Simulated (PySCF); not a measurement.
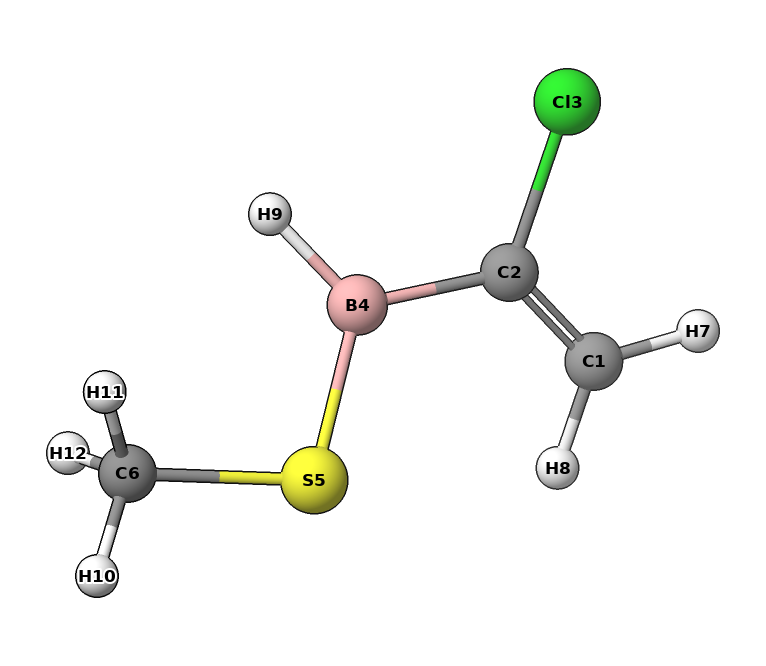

The geometry was computed by an optimisation with PBE0-D3(BJ)/def2-SVP. No frequency run is at hand to confirm it as a minimum. Properties computed with delta-SCF UKS SCAN, def2-TZVP on the ionised atom, pcseg-1 elsewhere, spin-free X2C (PySCF 2.14.0).

Give the core-electron binding energies (to vacuum; p and d levels without spin–orbit splitting) of C1 1s, C2 1s, Cl3 1s, Cl3 2p, B4 1s, S5 1s, S5 2p, C6 1s.

| atom | level | binding energy (eV) |
| --- | --- | --- |
| C1 | 1s | 290.8 |
| C2 | 1s | 292.0 |
| Cl3 | 1s | 2832.6 |
| Cl3 | 2p | 207.0 |
| B4 | 1s | 196.1 |
| S5 | 1s | 2481.4 |
| S5 | 2p | 170.2 |
| C6 | 1s | 292.0 |

The PySCF run behind this (12 atoms in its input) needed 42 s on one thread of Intel Xeon Platinum 8375C, with a peak memory of 0.54 GiB. The host was shared, so the time is rough.
